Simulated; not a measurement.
**Geometry relaxation, with input and output: AlN3H8**

AlN3H8, computed with RKS PBE-D4/6-31G*.

The input holds or restrains some coordinates. It belongs to a series of runs on one base structure; here: pulled along the bonds that form and break, towards end A. Figures and captions count atoms from 1; the log counts them from 0 in places.

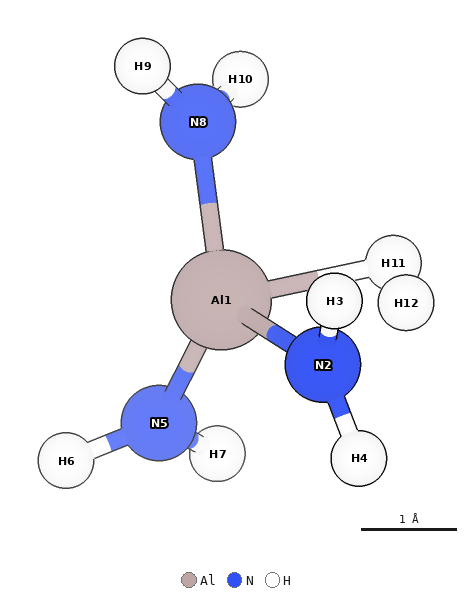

*The input geometry (ball-and-stick view, seen at a tilt; atoms are numbered from 1 in the order of the input). Sticks mark near contacts.*

Bond lengths as drawn: Al–H 1.86 Å, Al–N 1.92 to 2.27 Å and H–N 1.06 Å.

**Input**
```yaml
crystal:
  periodic: [false, false, false]
  atoms:
    - { symbol: Al, position_ang: [0.0, 0.0, 0.0] }
    - { symbol: "N", position_ang: [0.0, 0.0, 2.27] }
    - { symbol: H, position_ang: [-0.877, -0.2713, 2.8] }
    - { symbol: H, position_ang: [0.877, 0.2713, 2.8] }
    - { symbol: "N", position_ang: [1.6627, 0.0, -0.96] }
    - { symbol: H, position_ang: [2.1293, -0.9179, -1.2118] }
    - { symbol: H, position_ang: [2.1141, 0.9179, -1.2382] }
    - { symbol: "N", position_ang: [-1.6627, 0.0, -0.96] }
    - { symbol: H, position_ang: [-2.3316, -0.8164, -0.8614] }
    - { symbol: H, position_ang: [-1.9118, 0.8164, -1.5886] }
    - { symbol: H, position_ang: [-0.5412, 1.6801, 0.5865] }
    - { symbol: H, position_ang: [-0.4248, 1.3188, 1.5699] }
basis:
  gaussian: { orbitals: "6-31G*" }
hamiltonian:
  xc: pbe
  dispersion: d4
relax:
  f_tol: 0.15
  max_steps: 25
  restrain:
    - { distance: [0, 10], at: 2.76, k: 30.0 }
    - { distance: [11, 1], at: 2.26, k: 30.0 }
    - { distance: [0, 1], at: 1.92, k: 30.0 }
    - { distance: [11, 10], at: 0.66, k: 30.0 }
```

Run on 2 threads of Intel Xeon @ 2.50GHz (Skylake/Cascade Lake), 189 GiB of memory available, shared host.

Launched with:
```bash
dft run input.yaml --threads 2 --pin off --max-ram 3072MiB --backend cpu --events-out ev --progress --plain --runs-dir out
```

**Output**
```
The last accepted step is kept in [file] (removed where the run ends without a failure and the disk answers)
Engine: dft, x86_64-unknown-linux-gnu
Functional definition: PBE
  parameter kappa = 0.804
  parameter beta = 0.06672455060314922
  exchange = pbe_x(kappa = kappa, mu = beta*pi^2/3)
  correlation = pbe_c(beta = beta)
1112 factors; their error is unknown
mean field evaluation 1: about -11163.8538 eV, gradient 1.0e2 eV
mean field evaluation 2: about -11065.0358 eV, gradient 1.9e2 eV
mean field evaluation 4: about -11185.3949 eV, gradient 1.9e1 eV
mean field evaluation 8: about -11186.1979 eV, gradient 1.5e-1 eV
mean field evaluation 16: about -11186.1529 eV, gradient 3.2e-4 eV
mean field -11186.15290553 eV, -411.0835370316 hartree, gradient 2.6e-5 eV, S^2 0.000000; 0 other end points of the search recorded, 0 dependent functions left out
the calculation of the forces begins
reference -11186.15295266 eV, -411.0835387635 hartree; 21, 21 occupied and 59, 59 virtual orbitals, 1112 factors
relax step   1: F+E_penalty+E_count = -11186.34568174 eV  Δ(F+E_penalty+E_count) = +0.000e0 eV  max|allowed force component| = 1.799e0 eV/Å  E_restraint = 23.82857495 eV  max|allowed force component, restraints' pulls added| = 2.284e1 eV/Å  Δτ_max = 0.0000 Å  (28 SCF iters, accepted)
  distance Al 0 - H 10 = 1.8600 Å
  distance H 11 - N 1 = 1.5524 Å
  distance Al 0 - N 1 = 2.2700 Å
  distance H 11 - H 10 = 1.0541 Å
these checks for a lower state are left out or cut short: starts, cluster_reference, orbital_swaps, neighbouring_geometries, increment
1112 factors; their error is unknown
mean field -11186.34034289 eV, -411.0904252274 hartree, gradient 2.0e-5 eV, S^2 0.000000; 0 other end points of the search recorded, 0 dependent functions left out
[... from here on the field's lines of each further geometry are left out, up to the last ...]
relax step   2: F+E_penalty+E_count = -11186.52966453 eV  Δ(F+E_penalty+E_count) = -1.840e-1 eV  max|allowed force component| = 1.658e0 eV/Å  E_restraint = 10.13754230 eV  max|allowed force component, restraints' pulls added| = 1.478e1 eV/Å  Δτ_max = 0.1949 Å  (34 SCF iters, accepted)
relax step   3: F+E_penalty+E_count = -11186.87611447 eV  Δ(F+E_penalty+E_count) = -3.464e-1 eV  max|allowed force component| = 2.026e0 eV/Å  E_restraint = 2.09622013 eV  max|allowed force component, restraints' pulls added| = 8.435e0 eV/Å  Δτ_max = 0.1946 Å  (36 SCF iters, accepted)
relax step   4: F+E_penalty+E_count = -11187.64984760 eV  Δ(F+E_penalty+E_count) = -7.737e-1 eV  max|allowed force component| = 1.836e0 eV/Å  E_restraint = 0.12611831 eV  max|allowed force component, restraints' pulls added| = 2.968e0 eV/Å  Δτ_max = 0.1945 Å  (29 SCF iters, accepted)
relax step   5: F+E_penalty+E_count = -11188.45723203 eV  Δ(F+E_penalty+E_count) = -8.074e-1 eV  max|allowed force component| = 1.035e0 eV/Å  E_restraint = 0.10346292 eV  max|allowed force component, restraints' pulls added| = 1.250e0 eV/Å  Δτ_max = 0.1945 Å  (28 SCF iters, accepted)
relax step   6: F+E_penalty+E_count = -11188.62091516 eV  Δ(F+E_penalty+E_count) = -1.637e-1 eV  max|allowed force component| = 1.281e0 eV/Å  E_restraint = 0.10088729 eV  max|allowed force component, restraints' pulls added| = 9.648e-1 eV/Å  Δτ_max = 0.2000 Å  (27 SCF iters, accepted)
relax step   7: F+E_penalty+E_count = -11188.73409847 eV  Δ(F+E_penalty+E_count) = -1.132e-1 eV  max|allowed force component| = 1.361e0 eV/Å  E_restraint = 0.09888619 eV  max|allowed force component, restraints' pulls added| = 7.541e-1 eV/Å  Δτ_max = 0.2000 Å  (27 SCF iters, accepted)
relax step   8: F+E_penalty+E_count = -11188.83620017 eV  Δ(F+E_penalty+E_count) = -1.021e-1 eV  max|allowed force component| = 1.496e0 eV/Å  E_restraint = 0.09318123 eV  max|allowed force component, restraints' pulls added| = 4.549e-1 eV/Å  Δτ_max = 0.1998 Å  (27 SCF iters, accepted)
relax step   9: F+E_penalty+E_count = -11188.90400486 eV  Δ(F+E_penalty+E_count) = -6.780e-2 eV  max|allowed force component| = 1.515e0 eV/Å  E_restraint = 0.09756813 eV  max|allowed force component, restraints' pulls added| = 4.995e-1 eV/Å  Δτ_max = 0.2000 Å  (27 SCF iters, accepted)
relax step  10: F+E_penalty+E_count = -11188.94591615 eV  Δ(F+E_penalty+E_count) = -4.191e-2 eV  max|allowed force component| = 1.380e0 eV/Å  E_restraint = 0.09233308 eV  max|allowed force component, restraints' pulls added| = 3.825e-1 eV/Å  Δτ_max = 0.1997 Å  (27 SCF iters, accepted)
relax step  11: F+E_penalty+E_count = -11188.93611223 eV  Δ(F+E_penalty+E_count) = +9.804e-3 eV  max|allowed force component| = 1.267e0 eV/Å  E_restraint = 0.07410825 eV  max|allowed force component, restraints' pulls added| = 2.608e-1 eV/Å  Δτ_max = 0.2000 Å  (32 SCF iters, accepted)
relax step  12: F+E_penalty+E_count = -11188.97455361 eV  Δ(F+E_penalty+E_count) = -3.844e-2 eV  max|allowed force component| = 1.148e0 eV/Å  E_restraint = 0.15262181 eV  max|allowed force component, restraints' pulls added| = 1.982e0 eV/Å  Δτ_max = 0.1950 Å  (27 SCF iters, rejected (line search))
the calculation of the forces begins
reference -11188.76322424 eV, -411.1794644747 hartree; 21, 21 occupied and 59, 59 virtual orbitals, 1112 factors
relax step  13: F+E_penalty+E_count = -11188.95905967 eV  Δ(F+E_penalty+E_count) = -2.295e-2 eV  max|allowed force component| = 1.266e0 eV/Å  E_restraint = 0.07436475 eV  max|allowed force component, restraints' pulls added| = 9.937e-2 eV/Å  Δτ_max = 0.0975 Å  (27 SCF iters, accepted)
```

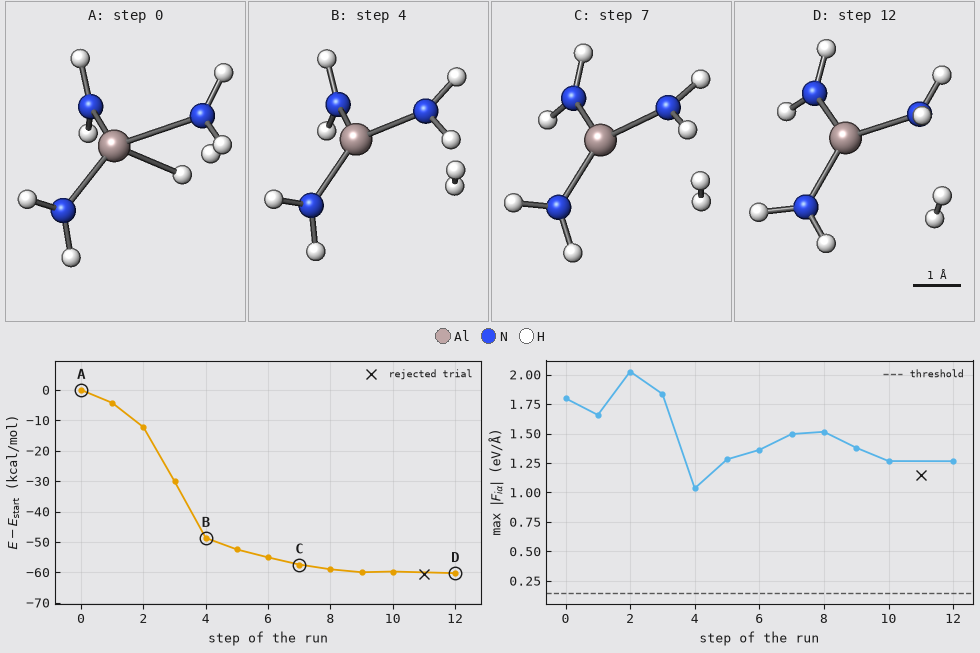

*Frames of the restrained relaxation (ball-and-stick view, seen at a tilt) above the curves, on which the letters mark them (the first geometry is step 0 here and step 1 in the log).*

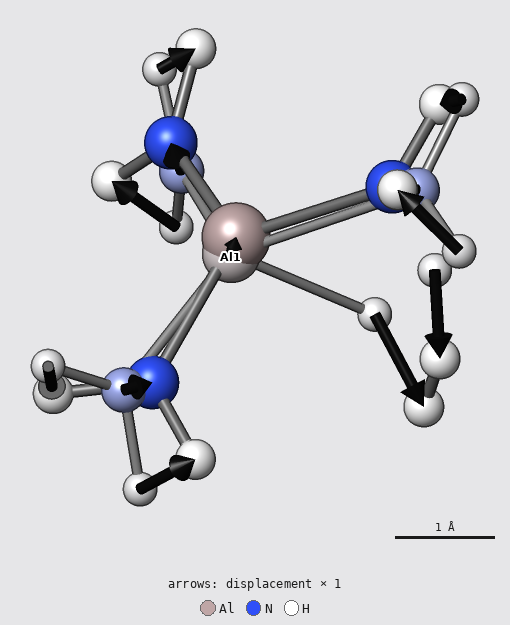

*Start (faint) and end (solid) with the displacements as black arrows, at true length (ball-and-stick view, seen at a tilt). The two geometries are laid on each other by the best rigid fit.*

The largest move after the best rigid fit is that of H11, 1.07 Å. By element the largest moves are H 1.07 Å, N 0.45 Å, Al 0.18 Å. Among the contacts that change: Al1–H11 1.860 → 2.763 Å, Al1–N2 2.270 → 1.880 Å, H11–H12 1.054 → 0.717 Å, Al1–N5 1.920 → 1.790 Å. New bonds form: H11–H12 (1.05 → 0.72 Å). Among the angles that change: H3–N2–H4 120.0° → 108.9°, H6–N5–H7 120.0° → 110.4°, H9–N8–H10 120.0° → 110.6°. Over 12 geometry steps the energy falls by 60.3 kcal/mol. Largest force component: 1.8 eV/Å at the start, 1.3 eV/Å at the end. The line search rejected the trial step at point 11 (counted from 0) and went back. (Atoms are counted from 1 in the order of the input.)

```
  distance Al 0 - H 10 = 2.7631 Å
  distance H 11 - N 1 = 2.2665 Å
  distance Al 0 - N 1 = 1.8800 Å
  distance H 11 - H 10 = 0.7175 Å
1112 factors; their error is unknown
mean field -11188.76317922 eV, -411.1794628203 hartree, gradient 1.2e-5 eV, S^2 0.000000; 1 other end points of the search recorded, 0 dependent functions left out
the calculation of the forces begins
reference -11188.76322424 eV, -411.1794644747 hartree; 21, 21 occupied and 59, 59 virtual orbitals, 1112 factors
Total energy: -11188.95910469 eV, -411.1866629484 hartree
Atom 0 at    -0.082001    -0.111954     0.108949 Å, force     0.057076    -0.104170     1.205171 eV/Å
Atom 1 at    -0.103340    -0.067647     1.988257 Å, force    -0.090746    -0.172911    -1.177886 eV/Å
Atom 2 at    -0.988936    -0.249983     2.466404 Å, force     0.038862     0.019623     0.022003 eV/Å
Atom 3 at     0.652233    -0.512252     2.511096 Å, force     0.024184    -0.032356    -0.006013 eV/Å
Atom 4 at     1.438797     0.239148    -0.768075 Å, force     0.016422     0.000557    -0.001355 eV/Å
Atom 5 at     1.703092    -0.196278    -1.649102 Å, force    -0.002098     0.011547    -0.017572 eV/Å
Atom 6 at     2.212911     0.784740    -0.394880 Å, force     0.004459    -0.002684     0.013305 eV/Å
Atom 7 at    -1.566607    -0.473543    -0.822936 Å, force    -0.021545     0.017636    -0.018545 eV/Å
Atom 8 at    -2.408334    -0.907793    -0.449950 Å, force    -0.004841    -0.002956    -0.004702 eV/Å
Atom 9 at    -1.719436    -0.159372    -1.780290 Å, force    -0.016275    -0.015745     0.014291 eV/Å
Atom 10 at    -0.058917     2.577609     0.741963 Å, force    -0.028097     1.265562    -1.186040 eV/Å
Atom 11 at    -0.045463     2.076223     1.254965 Å, force     0.022597    -0.984104     1.157343 eV/Å
Dipole moment:    -0.028015    -0.177919    -0.066600 e Å
```

**Trajectory as extended XYZ (Å, eV, eV/Å), 9 of the 13 frames kept, from step=1 to step=13**
```
12
Properties=species:S:1:pos:R:3:forces:R:3 step=1 energy=-11186.34568
Al    0.0000    0.0000    0.0000   -0.3373   1.5450  -0.1397
N     0.0000    0.0000    2.2700   -0.7210   0.9638  -1.7473
H    -0.8770   -0.2713    2.8000    1.6650   0.1634  -0.1677
H     0.8770    0.2713    2.8000   -1.4412  -0.7800  -0.3110
N     1.6627    0.0000   -0.9600   -0.9640  -0.2025   0.8466
H     2.1293   -0.9179   -1.2118   -0.3035   1.7992   0.1624
H     2.1141    0.9179   -1.2382   -0.3043  -1.7656   0.3095
N    -1.6627    0.0000   -0.9600    0.6444  -1.0983   0.9712
H    -2.3316   -0.8164   -0.8614    0.6087   1.5828  -0.7236
H    -1.9118    0.8164   -1.5886    0.1124  -1.5606   0.9547
H    -0.5412    1.6801    0.5865    0.4583   0.3315   0.6312
H    -0.4248    1.3188    1.5699    0.5826  -0.9787  -0.7862
12
Properties=species:S:1:pos:R:3:forces:R:3 step=3 energy=-11186.87611
Al    0.0700   -0.2869    0.0897   -0.8414   2.0261   0.5204
N     0.0669   -0.2335    2.1689   -0.2318   0.1216  -0.4744
H    -0.8288   -0.2708    2.7674    1.5765  -0.0170  -1.3224
H     0.8361    0.2397    2.7631   -1.2718  -1.1172  -1.4302
N     1.6395   -0.0103   -0.9355   -0.8504  -0.4827   0.8710
H     2.1277   -0.8834   -1.2104    0.0391   0.9699  -0.0100
H     2.0998    0.8806   -1.2267   -0.3876  -1.1198   0.3533
N    -1.6208   -0.0209   -0.9224    1.1765  -0.7511   1.2236
H    -2.3213   -0.7862   -0.8706    0.2453   0.8755  -0.2613
H    -1.8940    0.7744   -1.5598    0.5938  -1.2855   0.8071
H    -0.6317    1.9852    0.7709   -0.4437   1.4549  -1.4738
H    -0.5093    1.6110    1.3717    0.3953  -0.6746   1.1967
12
Properties=species:S:1:pos:R:3:forces:R:3 step=4 energy=-11187.64985
Al    0.0748   -0.3164    0.1368   -0.8342   1.8360  -0.1175
N     0.0787   -0.3073    2.0781   -0.2332   0.4258   0.2087
H    -0.7911   -0.2832    2.6913    0.9840  -0.2079  -1.2885
H     0.8116    0.1852    2.6780   -0.7033  -0.9718  -1.3534
N     1.6125   -0.0309   -0.8926   -0.5126  -0.4590   0.7212
H     2.1242   -0.8670   -1.2049    0.0066   0.4993   0.0114
H     2.0717    0.8425   -1.2004   -0.3493  -0.6093   0.3174
N    -1.5788   -0.0527   -0.8624    0.8148  -0.6218   0.9858
H    -2.3126   -0.7756   -0.8609    0.1819   0.4223  -0.0049
H    -1.8368    0.7167   -1.5214    0.6741  -0.8650   0.6063
H    -0.6878    2.1649    0.8198   -0.5658   1.6941  -1.5962
H    -0.5323    1.7227    1.3449    0.5369  -1.1427   1.5099
12
Properties=species:S:1:pos:R:3:forces:R:3 step=5 energy=-11188.45723
Al    0.0305   -0.1960    0.0980    0.0643   0.2820   0.9587
N     0.0482   -0.3157    1.9737    0.2408   0.3641   0.1774
H    -0.8017   -0.3019    2.5818    0.6078  -0.0313  -0.7799
H     0.8439    0.0474    2.5668   -0.8044  -0.6589  -0.9878
N     1.5850   -0.0315   -0.8300    0.0967   0.0225   0.1626
H     2.0881   -0.8571   -1.1684   -0.0919   0.2247   0.0439
H     2.0566    0.8222   -1.1453   -0.1670  -0.2588   0.1523
N    -1.5559   -0.0950   -0.7653   -0.4503   0.1875  -0.4555
H    -2.2983   -0.8010   -0.7728    0.1371   0.2126   0.1210
H    -1.7377    0.5935   -1.5295    0.3722  -0.7730   0.6056
H    -0.7273    2.3426    0.8883   -0.3500   1.0353  -0.6285
H    -0.4974    1.7913    1.3091    0.3446  -0.6066   0.6301
12
Properties=species:S:1:pos:R:3:forces:R:3 step=7 energy=-11188.73410
Al   -0.0004   -0.1429    0.0827   -0.0691  -0.1101   1.3427
N    -0.0376   -0.3258    1.9466    0.1784   0.1661  -0.5070
H    -0.9004   -0.2621    2.5101    0.3539  -0.0136  -0.3703
H     0.7668   -0.0548    2.5435   -0.4556  -0.3172  -0.5101
N     1.5520    0.0774   -0.7990    0.3322  -0.0716  -0.2168
H     1.9522   -0.7135   -1.3221   -0.1428   0.3977   0.1207
H     2.1031    0.9253   -0.9646   -0.1713  -0.2795   0.1549
N    -1.5464   -0.2588   -0.8117   -0.6820  -0.0829  -0.4712
H    -2.4026   -0.7826   -0.5638    0.5246   0.4076  -0.0632
H    -1.6827    0.2415   -1.7093    0.1356  -0.4904   0.5376
H    -0.4717    2.4422    0.9560   -0.3113   1.3615  -0.7654
H    -0.2984    1.8529    1.3382    0.3074  -0.9677   0.7481
12
Properties=species:S:1:pos:R:3:forces:R:3 step=9 energy=-11188.90401
Al   -0.0597   -0.1262    0.0813   -0.0344  -0.2580   1.3657
N    -0.1066   -0.2645    1.9438   -0.0263  -0.0117  -0.9450
H    -0.9590   -0.1940    2.5104    0.2439  -0.0157  -0.1728
H     0.7251   -0.2405    2.5428   -0.2178  -0.0502  -0.2159
N     1.4761    0.1756   -0.7931    0.3770   0.1120  -0.2125
H     1.8212   -0.4506   -1.5297   -0.1039   0.2790   0.2036
H     2.1407    0.9433   -0.6351   -0.2584  -0.3652  -0.0005
N    -1.5691   -0.3977   -0.8387   -0.1760  -0.0366  -0.1047
H    -2.4431   -0.7938   -0.4857    0.1764   0.0587  -0.0522
H    -1.6790   -0.0849   -1.8060   -0.0017  -0.0720   0.1582
H    -0.1786    2.5159    0.9107   -0.0836   1.5149  -0.9139
H    -0.1340    1.9163    1.3057    0.1048  -1.1552   0.8898
12
Properties=species:S:1:pos:R:3:forces:R:3 step=10 energy=-11188.94592
Al   -0.1094   -0.1218    0.0822   -0.0935  -0.2750   1.3797
N    -0.1408   -0.1680    1.9522    0.1137  -0.1081  -1.0243
H    -0.9796   -0.2226    2.5331    0.0999  -0.0065  -0.1100
H     0.6987   -0.3282    2.5190   -0.2364  -0.0057  -0.1983
N     1.4275    0.2284   -0.7653    0.2135   0.0672  -0.1372
H     1.7453   -0.2777   -1.5947   -0.0506   0.1365   0.1320
H     2.1345    0.9027   -0.4628   -0.1420  -0.1737  -0.0404
N    -1.5883   -0.4905   -0.8644    0.0630   0.0558   0.0117
H    -2.4535   -0.8932   -0.5075    0.0522  -0.0003   0.0036
H    -1.7093   -0.1733   -1.8258   -0.0304  -0.0168   0.0342
H     0.0012    2.5415    0.8322    0.0256   1.3616  -1.0448
H     0.0077    2.0016    1.3084   -0.0148  -1.0349   0.9940
12
Properties=species:S:1:pos:R:3:forces:R:3 step=11 energy=-11188.93611
Al   -0.0598   -0.1379    0.1498   -0.1925   0.0550   0.9769
N    -0.1486   -0.0505    2.0242    0.3027  -0.3446  -1.0883
H    -1.0256   -0.2992    2.4860   -0.0398   0.0077  -0.0189
H     0.6199   -0.4965    2.5349   -0.0658   0.0642   0.0406
N     1.4102    0.2678   -0.7835    0.2390   0.0871   0.1650
H     1.6326   -0.1417   -1.6885    0.0077  -0.0257   0.0104
H     2.2180    0.7663   -0.4086   -0.0560  -0.0480  -0.0659
N    -1.5161   -0.5039   -0.8187   -0.2608  -0.0652  -0.0296
H    -2.3680   -0.9289   -0.4553    0.0144   0.0032  -0.0068
H    -1.6929   -0.1061   -1.7407    0.0433  -0.0343   0.0085
H     0.0278    2.5681    0.7045    0.1873   1.2666  -1.1942
H    -0.0634    2.0613    1.2022   -0.1795  -0.9661   1.2022
12
Properties=species:S:1:pos:R:3:forces:R:3 step=13 energy=-11188.95906
Al   -0.0820   -0.1120    0.1089    0.0571  -0.1042   1.2052
N    -0.1033   -0.0676    1.9883   -0.0907  -0.1729  -1.1779
H    -0.9889   -0.2500    2.4664    0.0389   0.0196   0.0220
H     0.6522   -0.5123    2.5111    0.0242  -0.0324  -0.0060
N     1.4388    0.2391   -0.7681    0.0164   0.0006  -0.0014
H     1.7031   -0.1963   -1.6491   -0.0021   0.0115  -0.0176
H     2.2129    0.7847   -0.3949    0.0045  -0.0027   0.0133
N    -1.5666   -0.4735   -0.8229   -0.0215   0.0176  -0.0185
H    -2.4083   -0.9078   -0.4500   -0.0048  -0.0030  -0.0047
H    -1.7194   -0.1594   -1.7803   -0.0163  -0.0157   0.0143
H    -0.0589    2.5776    0.7420   -0.0281   1.2656  -1.1860
H    -0.0455    2.0762    1.2550    0.0226  -0.9841   1.1573
```

**Summary**

```tsv
quantity	value
outcome	converged under the restraints of the input
total energy	−11188.9591 eV
mean-field energy	−11188.7632 eV
largest force (length of the vector) at the end, held atoms and coordinates included	1.735 eV/Å
wall time	65 s (CPU time 75 s)
peak memory	0.13 GiB
```
